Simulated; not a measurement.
# Ta2CF2 MXene monolayer in a perpendicular field

What dipole does a perpendicular field induce in the Ta2CF2 MXene monolayer? A positive field points along +c.

Main program and level: unnamed code; plane-wave DFT, PBE-D3(BJ), built-in PAW (set soft_1); PAW set soft_1.

## Step 1: The structure

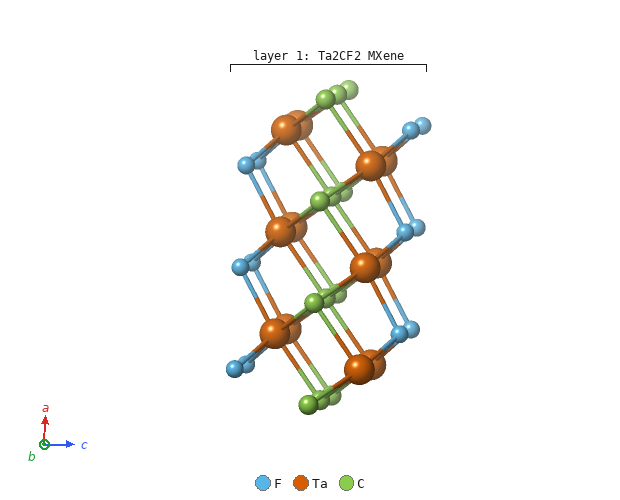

Start, viewed from the side, with the c axis across the page; fluorine blue, tantalum orange, carbon green. 3×2×1 cells are drawn. Some periodic images of atoms are drawn too.

The cell holds 5 atoms: 2 F, 2 Ta and 1 C. Its edges and angles: a = 3.226 Å, b = 3.226 Å, c = 39.986 Å, α = 90.0°, β = 90.0°, γ = 120.0°. Vacuum lies along c.

## Step 2: Relaxation

The starting cell is a guess, so the in-plane lattice and the atoms are relaxed first, with the slab cut off from its images along the normal.

input.yaml reads:

```yaml
crystal:
  lattice:
    - [3.22608, 0.0, 0.0]
    - [-1.61304, 2.7938672346, 0.0]
    - [0.0, 0.0, 39.9857500326]
  atoms:
    - { symbol: F, position: [0.3333333333, 0.6666666667, 0.4439081419] }
    - { symbol: Ta, position: [0.6666666667, 0.3333333333, 0.4681655285] }
    - { symbol: C, position: [0.0, 0.0, 0.5] }
    - { symbol: Ta, position: [0.3333333333, 0.6666666667, 0.5318344715] }
    - { symbol: F, position: [0.6666666667, 0.3333333333, 0.5560918581] }
  periodic: [true, true, false]
kpoints:
  mp_grid: { grid: [12, 12, 1] }
hamiltonian:
  xc: pbe
  dispersion: d3bj
  pseudopotentials: { kind: paw, paw: { folder: soft_1 } }
scf:
  occupations: { method: fermi_dirac, width: 0.05 }
  convergence: { dr2_threshold: 1.0e-09 }
relax:
  f_tol: 0.004
  max_steps: 90
  cell: {}
output:
  write_potential: true
  write_density: true
  volumetric_format: npy
```

On the command line:

```
$ dft run input.yaml --threads 2 --pin off --max-ram 3072MiB --backend cpu --events-out ev --progress --plain --runs-dir out
```

Numbers of over 12 decimals in the logs are rounded to 6 here.

Output:

```text
Warning: relax.cell: scf.convergence.dr2_threshold = 1e-9 eV is looser than the 2.382802411e-10 eV advised for a relaxation that steers and ends on the stress (1e-10 eV for each atom of the cell: 5, times the square of relax.cell.stress_2d_tol = 0.05 N/m over 14.5 Å (the atoms' height at the walk's start and 5 Å past either face), 3.452e-2 GPa, over a crystal's default 0.05). What an SCF threshold leaves in a stress goes as its square root, and in the free energy as the threshold itself, and one threshold admits the most on a small cell: [figures from the program's tests cut] Set scf.convergence.dr2_threshold to 2.382802411e-10 eV or tighter. [rest of the remark cut]
Engine: dft, aarch64-unknown-linux-gnu
Pseudopotentials: kind: paw
Pseudopotential: F, paw, valence charge 7, recommended cutoff 420 eV (normal), soft_1/F.paw
Pseudopotential: Ta, paw, valence charge 13, recommended cutoff 420 eV (normal), soft_1/Ta.paw
Pseudopotential: C, paw, valence charge 4, recommended cutoff 420 eV (normal), soft_1/C.paw
Functional definition: PBE
  parameter kappa = 0.804
  parameter beta = 0.066725
  exchange = pbe_x(kappa = kappa, mu = beta*pi^2/3)
  correlation = pbe_c(beta = beta)
Crystal: 5 atoms, lattice volume = 360.401 Å³
Basis set: ecut = 420 eV, 7177 PW (Γ), exchange–correlation on 48×48×540 points (8 copies of the dense FFT grid, shifted against one another)
Bands: 27, of which v1, the nominal top of the filled ones, is band 22 counted from 1 (21 counted from 0)
Symmetry: 12 space group operations
Space group: P-3m1 (ITA 164), of the structure as read, at distance tolerance 7.1e-5 Å
k-points: 19 of 144
Non-local potential: F, projectors of the file, l = 0: 2, l = 1: 2, l = 2: 1
Non-local potential: Ta, projectors of the file, l = 0: 3, l = 1: 2, l = 2: 2, l = 3: 1
Non-local potential: C, projectors of the file, l = 0: 2, l = 1: 2, l = 2: 1
PAW form: soft (Blöchl's): semilocal exchange-correlation on the pseudo side does not see the compensation charge
PAW one-centre angular grid: F, 110 points (default); XC on 64 Gauss nodes
PAW one-centre angular grid: Ta, 590 points (default); XC on 64 Gauss nodes
PAW one-centre angular grid: C, 110 points (default); XC on 64 Gauss nodes
Initial density: superposition of atomic densities (neutral atoms: chi_scale 0, normalization atom)
Initial wavefunctions: pseudopotential atomic-orbital guess
Functional: x = pbe(κ = 0.804, μ = 0.219515), c = pbe(β = 0.066725)
SCF iter   1: F=—  HF=-21739.805151 eV  |F-HF|=—  |Δ(HF+E_count)|=         —  Δρ=5.22e-2  dr2=2.14e1  ethr=3.10e-3  ⟨swp⟩=14.1  Hψ=3713  notcnv=0
preconditioner: auto → LDOS  [insulator: Δε(μ)=0.146 eV  Ē_g=10.128 eV  σ=0.050 eV  W_gap=0.51  n_scr=24 (ndim 8)  ℏωp=9.6 eV  f_vac=0.804  D(μ)=1.41/eV (n_scr^D=10)  ε∞_Penn≈1.9  β→1.0]
SCF iter   2: F=—  HF=-21740.372615 eV  |F-HF|=—  |Δ(HF+E_count)|=   5.67e-1  Δρ=5.62e-2  dr2=1.01e2  ethr=3.10e-3  ⟨swp⟩=10.0  Hψ=5804  notcnv=0  defer=4  recentre
automatic band count: the SCF goes on with 32 bands, as 27 were too few: the levels above may hold too much charge
SCF iter   3: F=—  HF=-21735.172885 eV  |F-HF|=—  |Δ(HF+E_count)|=    5.20e0  Δρ=1.48e-2  dr2=2.21e0  ethr=3.10e-3  ⟨swp⟩=7.8  Hψ=2242  notcnv=0  defer=47
SCF iter   4: F=—  HF=-21734.852609 eV  |F-HF|=—  |Δ(HF+E_count)|=   3.20e-1  Δρ=2.96e-3  dr2=2.69e-1  ethr=3.10e-3  ⟨swp⟩=6.3  Hψ=1519  notcnv=0  defer=47
SCF iter   5: F=—  HF=-21734.826439 eV  |F-HF|=—  |Δ(HF+E_count)|=   2.62e-2  Δρ=1.44e-3  dr2=1.74e-1  ethr=6.11e-4  ⟨swp⟩=4.1  Hψ=1171  notcnv=0  defer=46
SCF iter   6: F=—  HF=-21734.779850 eV  |F-HF|=—  |Δ(HF+E_count)|=   4.66e-2  Δρ=5.80e-4  dr2=7.56e-2  ethr=3.96e-4  ⟨swp⟩=5.1  Hψ=857  notcnv=0  defer=46
SCF iter   7: F=—  HF=-21734.738691 eV  |F-HF|=—  |Δ(HF+E_count)|=   4.12e-2  Δρ=7.39e-4  dr2=1.16e-2  ethr=1.72e-4  ⟨swp⟩=6.9  Hψ=1282  notcnv=0  defer=52
SCF iter   8: F=—  HF=-21734.752590 eV  |F-HF|=—  |Δ(HF+E_count)|=   1.39e-2  Δρ=7.02e-4  dr2=3.40e-2  ethr=2.63e-5  ⟨swp⟩=6.6  Hψ=1531  notcnv=0  defer=46  recentre
SCF iter   9: F=—  HF=-21734.737753 eV  |F-HF|=—  |Δ(HF+E_count)|=   1.48e-2  Δρ=1.56e-4  dr2=5.02e-4  ethr=2.63e-5  ⟨swp⟩=5.5  Hψ=1327  notcnv=0  defer=53
SCF iter  10: F=—  HF=-21734.737633 eV  |F-HF|=—  |Δ(HF+E_count)|=   1.20e-4  Δρ=7.20e-5  dr2=3.95e-5  ethr=1.14e-6  ⟨swp⟩=3.7  Hψ=1056  notcnv=0  defer=51
SCF iter  11: F=—  HF=-21734.737746 eV  |F-HF|=—  |Δ(HF+E_count)|=   1.13e-4  Δρ=7.49e-5  dr2=2.20e-5  ethr=8.98e-8  ⟨swp⟩=3.3  Hψ=1237  notcnv=0  defer=55
SCF iter  12: F=—  HF=-21734.737735 eV  |F-HF|=—  |Δ(HF+E_count)|=   1.08e-5  Δρ=1.82e-5  dr2=1.29e-6  ethr=5.00e-8  ⟨swp⟩=2.5  Hψ=931  notcnv=0  defer=55
SCF iter  13: F=—  HF=-21734.737623 eV  |F-HF|=—  |Δ(HF+E_count)|=   1.12e-4  Δρ=6.66e-6  dr2=1.76e-7  ethr=2.94e-9  ⟨swp⟩=3.9  Hψ=1288  notcnv=0  defer=55
SCF iter  14: F=—  HF=-21734.737623 eV  |F-HF|=—  |Δ(HF+E_count)|=   1.43e-8  Δρ=2.41e-6  dr2=3.03e-8  ethr=3.99e-10  ⟨swp⟩=3.1  Hψ=1072  notcnv=0  defer=55
SCF iter  15: F=—  HF=-21734.737623 eV  |F-HF|=—  |Δ(HF+E_count)|=   8.76e-8  Δρ=5.34e-7  dr2=2.62e-9  ethr=6.88e-11  ⟨swp⟩=3.7  Hψ=1226  notcnv=0  defer=55
SCF iter  16: F=-21734.737623 eV  HF=-21734.737623 eV  |F-HF|=6.77e-10  |Δ(HF+E_count)|=   6.05e-9  Δρ=1.52e-7  dr2=9.64e-11  ethr=2.27e-12  ⟨swp⟩=13.2  Hψ=4718  notcnv=0
SCF 1 converged in 16 iterations: F = -21734.737623 eV  dr2 = 9.64e-11
  greatest PAW one-centre occupation: 0.999 electrons in one spin orbital (limit 2), on the Ta atom at site 3 (counted from 0), in its partial waves of l = 0
relax step   1: F+E_penalty+E_count = -21734.73762304 eV  Δ(F+E_penalty+E_count) = +0.000e0 eV  max|allowed force component| = 7.766e0 eV/Å  Δτ_max = 0.0000 Å  P = +6.982 N/m  Ω = 360.401 Å³  fix = [c, alpha, beta]  reactions: c +0.000 N/m  (16 SCF iters, accepted)
Crystal: 5 atoms, lattice volume = 360.359 Å³
Bands: 32, of which v1, the nominal top of the filled ones, is band 22 counted from 1 (21 counted from 0)
Initial density: handed on by an earlier stage of this run
Initial wavefunctions: those handed on with the density
iter 1 solved again at ethr=8.60e-4 eV; its pass at ethr=3.10e-3 eV (dr2=3.79e-1 eV) is discarded
SCF iter   1: F=—  HF=-21737.283438 eV  |F-HF|=—  |Δ(HF+E_count)|=         —  Δρ=1.05e-2  dr2=3.82e-1  ethr=8.60e-4  ⟨swp⟩=2.9  Hψ=4810  notcnv=0
preconditioner: auto → LDOS  [metal: Δε(μ)=0.070 eV  Ē_g=10.358 eV  σ=0.050 eV  W_gap=0.31  n_scr=24 (ndim 8)  ℏωp=9.6 eV  f_vac=0.817  D(μ)=1.16/eV (n_scr^D=8)  β→1.0]
[...]
SCF iter   8: F=—  HF=-21737.469011 eV  |F-HF|=—  |Δ(HF+E_count)|=   6.34e-8  Δρ=1.65e-6  dr2=7.04e-9  ethr=2.92e-10  ⟨swp⟩=2.8  Hψ=1096  notcnv=0  defer=59
SCF iter   9: F=-21737.469011 eV  HF=-21737.469011 eV  |F-HF|=7.70e-9  |Δ(HF+E_count)|=   2.92e-8  Δρ=3.89e-7  dr2=4.36e-10  ethr=2.27e-12  ⟨swp⟩=14.7  Hψ=5182  notcnv=0
SCF 3 converged in 9 iterations: F = -21737.469011 eV  dr2 = 4.36e-10
relax step   3: F+E_penalty+E_count = -21737.46901070 eV  Δ(F+E_penalty+E_count) = -2.741e-1 eV  max|allowed force component| = 1.131e0 eV/Å  Δτ_max = 0.1985 Å  P = +1.604 N/m  Ω = 350.093 Å³  energy of the carried Pulay correction = +3.018e-3 eV  fix = [c, alpha, beta]  reactions: c +0.000 N/m  (9 SCF iters, accepted)
[...]
relax step   4: F+E_penalty+E_count = -21737.49113698 eV  Δ(F+E_penalty+E_count) = -2.213e-2 eV  max|allowed force component| = 3.340e-1 eV/Å  Δτ_max = 0.0337 Å  P = -1.253 N/m  Ω = 351.759 Å³  energy of the carried Pulay correction = +2.524e-3 eV  fix = [c, alpha, beta]  reactions: c -0.000 N/m  (8 SCF iters, accepted)
[...]
relax step   5: F+E_penalty+E_count = -21737.49639265 eV  Δ(F+E_penalty+E_count) = -5.256e-3 eV  max|allowed force component| = 1.093e-2 eV/Å  Δτ_max = 0.0154 Å  P = +0.097 N/m  Ω = 350.761 Å³  energy of the carried Pulay correction = +2.819e-3 eV  fix = [c, alpha, beta]  reactions: c +0.000 N/m  (7 SCF iters, accepted)
[...]
relax step   6: F+E_penalty+E_count = -21737.49637928 eV  Δ(F+E_penalty+E_count) = +1.338e-5 eV  max|allowed force component| = 2.048e-2 eV/Å  Δτ_max = 0.0027 Å  P = -0.012 N/m  Ω = 350.813 Å³  energy of the carried Pulay correction = +2.804e-3 eV  fix = [c, alpha, beta]  reactions: c -0.000 N/m  (6 SCF iters, accepted)
[...]
relax step   7: F+E_penalty+E_count = -21737.49638854 eV  Δ(F+E_penalty+E_count) = -9.263e-6 eV  max|allowed force component| = 1.262e-4 eV/Å  Δτ_max = 0.0014 Å  P = -0.001 N/m  Ω = 350.854 Å³  energy of the carried Pulay correction = +2.792e-3 eV  fix = [c, alpha, beta]  reactions: c -0.000 N/m  (5 SCF iters, accepted)
[...]
relax step   8: F+E_penalty+E_count = -21737.49388483 eV  Δ(F+E_penalty+E_count) = +2.504e-3 eV  max|allowed force component| = 3.753e-4 eV/Å  Δτ_max = 0.0000 Å  P = -0.054 N/m  Ω = 350.854 Å³  fix = [c, alpha, beta]  reactions: c -0.000 N/m  stress off target by 5.40e-2 N/m on what of the cell is left free  SCF on the basis re-selected at this cell (its energy is not comparable with the rows above)  (6 SCF iters)
[...]
relax step   9: F+E_penalty+E_count = -21737.49393753 eV  Δ(F+E_penalty+E_count) = -5.271e-5 eV  max|allowed force component| = 1.222e-3 eV/Å  Δτ_max = 0.0005 Å  P = -0.003 N/m  Ω = 350.712 Å³  energy of the carried Pulay correction = +4.612e-5 eV  fix = [c, alpha, beta]  reactions: c -0.000 N/m  (5 SCF iters, accepted)
iter 1 solved again at ethr=4.21e-8 eV; its pass at ethr=3.10e-3 eV (dr2=1.85e-5 eV) is discarded
SCF iter   1: F=—  HF=-21737.493931 eV  |F-HF|=—  |Δ(HF+E_count)|=         —  Δρ=1.45e-6  dr2=2.03e-9  ethr=4.21e-8  ⟨swp⟩=7.8  Hψ=8009  notcnv=0
eigensolver tolerance schedule: the retry pair's looser diagonalisation over-reported the residual by 9121.67 of it (diagonalisation noise at 0.14 of the residual, at the tolerance the schedule requests for it); recorded, not acted on — ethr = c·dr2/N_el stays at c = 1.0e-1
SCF iter   2: F=—  HF=-21737.493895 eV  |F-HF|=—  |Δ(HF+E_count)|=   3.59e-5  Δρ=2.00e-6  dr2=8.27e-9  ethr=4.62e-12  ⟨swp⟩=7.2  Hψ=2603  notcnv=0
SCF iter   3: F=-21737.493895 eV  HF=-21737.493895 eV  |F-HF|=1.31e-10  |Δ(HF+E_count)|=   7.48e-9  Δρ=5.28e-7  dr2=5.31e-10  ethr=2.27e-12  ⟨swp⟩=18.8  Hψ=6098  notcnv=0
SCF 10 converged in 3 iterations: F = -21737.493895 eV  dr2 = 5.31e-10
relax step  10: F+E_penalty+E_count = -21737.49389509 eV  Δ(F+E_penalty+E_count) = +4.245e-5 eV  max|allowed force component| = 1.229e-3 eV/Å  Δτ_max = 0.0000 Å  P = -0.004 N/m  Ω = 350.712 Å³  fix = [c, alpha, beta]  reactions: c -0.000 N/m  stress off target by 4.12e-3 N/m on what of the cell is left free  SCF on the basis re-selected at this cell (its energy is not comparable with the rows above)  (3 SCF iters)
basis re-selected at this cell: Δ(F+E_penalty+E_count) = +4.245e-5 eV, ΔP = -0.001 N/m vs the last step (what re-selecting the basis moved, of the pressure what is left beyond the Pulay correction that the steps carried, after the strain that the cell walked since its last selection, with what the two solves' SCF thresholds leave and, on support functions, any second-order correction that the steps lacked; it is no m [...]
WARN: The output density's exchange-correlation potential varies sharply where the density is thin. Do not read a vacuum level from v_tot or v_xc, or from such a field of the output density. On a cell that repeats whose density bears no net charge and no dipole along the vacuum's axis use v_es (v_loc + v_h of the components); under efield.dipole_correction with no amplitude use v_es + v_field, which holds any externa [...]
SCF converged after 3 iterations
Free energy (F): -21737.493895 eV
Harris-Foulkes:  -21737.493895 eV  (|F-HF|=1.31e-10)
Internal energy: -21737.484854 eV  (E = F + TS)
E sigma→0 (E₀):  -21737.489374 eV
Entropy (-TS):   -0.009041 eV (-1.808 meV/atom)
Fermi energy:    -3.779912 eV
--- Per-component energies (eV) ---
  E_band       = -1140.876490
  E_kinetic    = 1273.561574
  E_local      = -162837.024991  (includes V_loc(G=0)·N_el)
  E_nonlocal   = 175.747155
  E_hartree    = 80665.399683
  E_xc         = -845.227885
  E_vxc        = -725.088424  (∫ρ·V_xc dr)
  E_paw        = -17118.929993  (= ΣΔE_a)
  E_vpaw       = -358.870635  (= ΣTr[D̂ρ^β])
  E_aug_tail   = 0.001629  (compensation charges beyond the density's cutoff)
  E_ewald      = 76950.049534
  E_disp       = -1.061559  (pairwise vdW)
  E_smearing   = -0.009041  (= −TS)
  E_closure    = 0.000000  (closes the sum)
  Σ components = -21737.493895   (vs F -21737.493895, Δ=0.00e0)
--- Forces (eV/Å), atoms counted from 1 ---
  atom   1  F      0.00000000     0.00000000     0.00002960
  atom   2  Ta     0.00000000     0.00000000    -0.00122875
  atom   3  C     -0.00000000     0.00000000     0.00000000
  atom   4  Ta     0.00000000     0.00000000     0.00122875
  atom   5  F      0.00000000    -0.00000000    -0.00002960
  max |Σ_I F_I| component: 6.94e-18 eV/Å
--- 2D stress c σ (N/m, compression-positive) ---
       -0.004125       0.000000       0.000000
        0.000000      -0.004125      -0.000000
        0.000000      -0.000000      -0.000000
  P = ½ c Tr σ = -0.0041 N/m
--- Band table (eV; the first three rows and the last of 19) ---
  k-point 0: bands = [... 18 lower, -8.9961, -8.9961, -5.5526, -5.5526, -4.4324, -3.2248, -2.4937, -2.4937, ... 6 higher]
  k-point 1: bands = [... 18 lower, -9.2120, -9.0275, -5.7981, -5.3909, -4.3978, -2.9267, -2.7056, -2.5083, ... 6 higher]
  k-point 2: bands = [... 18 lower, -9.5659, -9.0773, -6.3271, -4.9315, -4.3130, -3.1024, -2.5483, -2.3912, ... 6 higher]
  k-point 18: bands = [... 18 lower, -10.0008, -8.9164, -4.9933, -4.4678, -4.4678, -1.8304, -1.7013, -1.7013, ... 6 higher]
  the weakly bound empty levels are not read free of the cell's end (no_gap_told)
--- Relaxed structure (8 steps of the walk, 8 accepted, 2 SCFs on fresh bases) ---
  F+E_penalty+E_count = -21737.49389509 eV   max|allowed force component| = 1.229e-3 eV/Å   (the final SCF, on the basis selected at the relaxed cell)
  cell:  # Å, volume = 350.7119 Å³
    - [3.182419, 0, 0]
    - [-1.591209, 2.756055, 0]
    - [0, 0, 39.9857500326]
  atoms:
    - { symbol: F, position: [0.333333, 0.666667, 0.437458] }
    - { symbol: Ta, position: [0.666667, 0.333333, 0.472640] }
    - { symbol: C, position: [0, 0, 0.5] }
    - { symbol: Ta, position: [0.333333, 0.666667, 0.527360] }
    - { symbol: F, position: [0.666667, 0.333333, 0.562542] }
```

It took 72 s on 2 threads of Arm Neoverse V1, shared host; peak memory 0.66 GiB; 2.4 min of CPU time.

The steps of the relaxation:

```tsv
step	energy less that of the first step (eV)	largest force component (eV/Å)	volume (Å³)
1	0.0000	7.7663	360.40
2	-2.4572	1.8325	360.36
3	-2.7314	1.1309	350.09
4	-2.7535	0.3340	351.76
5	-2.7588	0.0109	350.76
6	-2.7588	0.0205	350.81
7	-2.7588	0.0001	350.85
8*	-2.7563	0.0004	350.85
9	-2.7563	0.0012	350.71
10*	-2.7563	0.0012	350.71
```

Relaxation steps marked * repeat the geometry before them on a plane-wave basis chosen anew for their cell, so energy and pressure can jump there.

The run keeps the 12 symmetry operations that it works with, so distortions that break them were not tested.

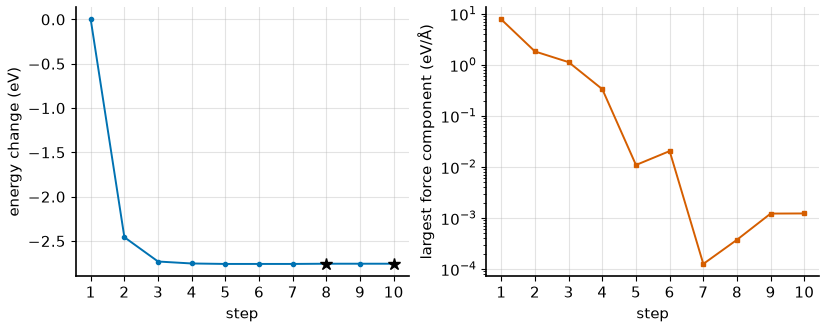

Energy and largest force along the relaxation. Stars mark steps on a basis chosen anew.

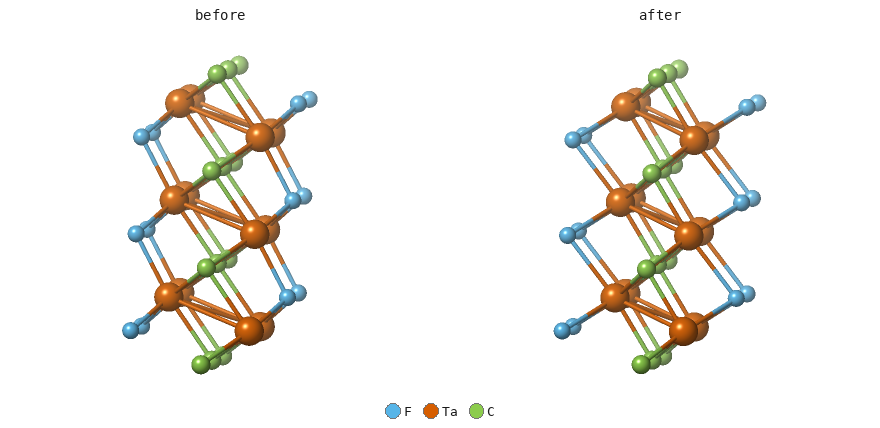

The structure before and after the relaxation, drawn at the same scale.

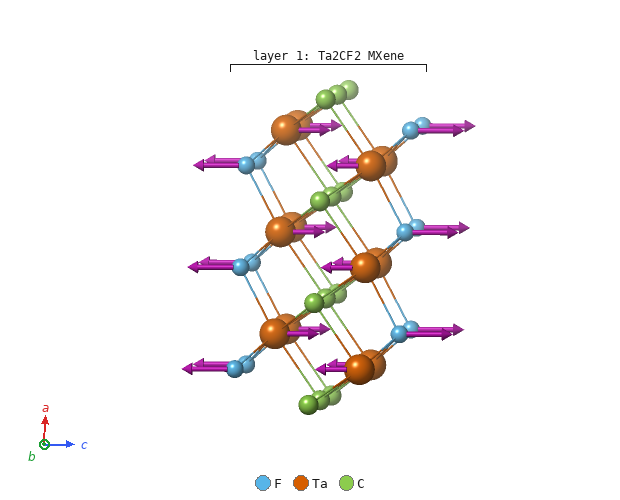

Displacements in the relaxation, exaggerated, measured against the changing cell; the longest in the cell stands for 0.26 Å. 3×2×1 cells are drawn. Some periodic images of atoms are drawn too.

```tsv
cell as run	before	after	change
a (Å)	3.226	3.182	-1.4 %
b (Å)	3.226	3.182	-1.4 %
```

The atoms that moved most (Å, along periodic axes as changes of fractional coordinates times the final cell, across vacuum about the mean position):

```tsv
atom	dx	dy	dz	length
F5	0.000	0.000	0.258	0.258
F1	0.000	0.000	-0.258	0.258
Ta4	0.000	0.000	-0.179	0.179
Ta2	0.000	0.000	0.179	0.179
```

The relaxed structure:

```xyz
5
Lattice="3.1824 0.0000 0.0000 -1.5912 2.7561 0.0000 0.0000 0.0000 39.9858" Properties=species:S:1:pos:R:3
F     0.0000    1.8374   17.4921
Ta    1.5912    0.9187   18.8988
C     0.0000    0.0000   19.9929
Ta    0.0000    1.8374   21.0869
F     1.5912    0.9187   22.4936
```

This step gave:

```
energy at zero smearing : -21737.4894 eV
```

The lattice constant a goes from 3.226 to 3.182 Å.

[end of part 1 of 2]

[Logs are printed without paths, hosts, clocks, repeated set-up lines and the standing remarks that a program may print on its own settings, such as how far it seeks lower states.]

[Hosts, paths, dates, database ids (printed as entryN), source tags and the programs' standing remarks are cut or masked in the printed files.]

[Maps of the electrostatic potential energy from the program leave out the sawtooth potential of an applied field or a dipole correction, so their vacuum need not be flat; planar profiles and work functions include it.]
